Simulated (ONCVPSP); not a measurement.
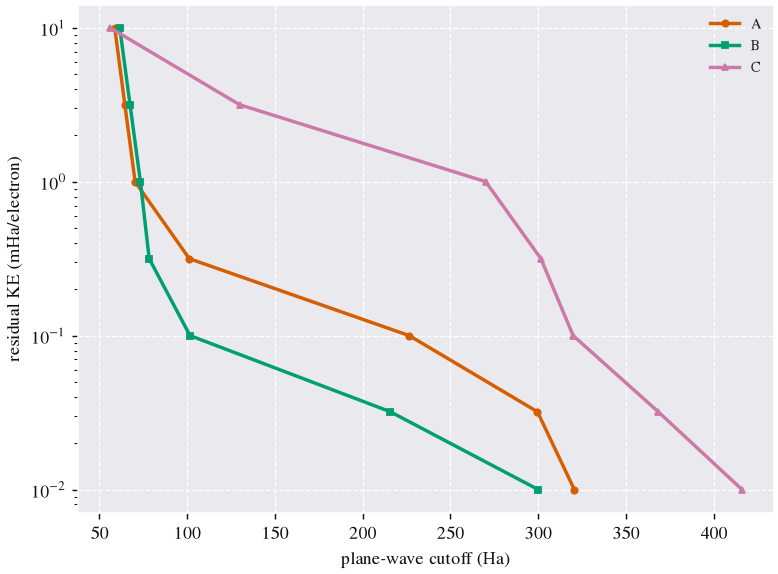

The residual kinetic energy of the 5f wave for 3 variants of one potential.

Base settings:

```yaml
element: californium
generator: ONCVPSP 4.0.1
type: optimised norm-conserving Vanderbilt (ONCV)
functional: PBE
relativity: scalar-relativistic
frozen_core: [Xe] 4f14 5d10
valence_charge: 20
reference_configuration: 5f10 6s2 6p6 7s2
partial_waves: 6s+7s: rc 2.35 bohr, ncon 4, nbas 7, qcut 5.2 1/bohr, 2 projectors; 6p: rc 2.30 bohr, ncon 3, nbas 8, qcut 6.8 1/bohr, 1 projector; d scattering state at 0.05 Ha: rc 1.90 bohr, ncon 4, nbas 8, qcut 4.6 1/bohr, 1 projector; 5f: rc 1.05 bohr, ncon 4, nbas 9, qcut 12 1/bohr, 2 projectors, debl 1.5 Ha
local_potential: polynomial inside 0.75 bohr (lpopt 5, dvloc0 0 Ha)
core_correction: Teter function, fcfact 5.5, rcfact 1.45
```

Q: Match the curves to these variants:
1. base
2. s: qcut 4.4; p: qcut 5.8; d: qcut 3.9; f: qcut 10.2
3. f: qcut 12.8

A: A = 1, B = 3, C = 2.

Q: What did the other tests of these runs give?

A: A: loose cutoff 70 Ha; bound ghosts flagged s, p, d; largest test error +65 meV. B: loose cutoff 73 Ha; bound ghosts flagged s, p, d; largest test error +63 meV. C: loose cutoff 270 Ha; bound ghosts flagged s, p, d; 1 of 4 tests not solved. The loose cutoff is the first of the cutoffs at which the residual kinetic energy of the hardest occupied pseudo-wave falls to 1 and 0.1 mHa per electron.

Cost: 3 timed runs behind this took 5.9 to 6.1 s of wall time each, on one thread (processor not recorded).
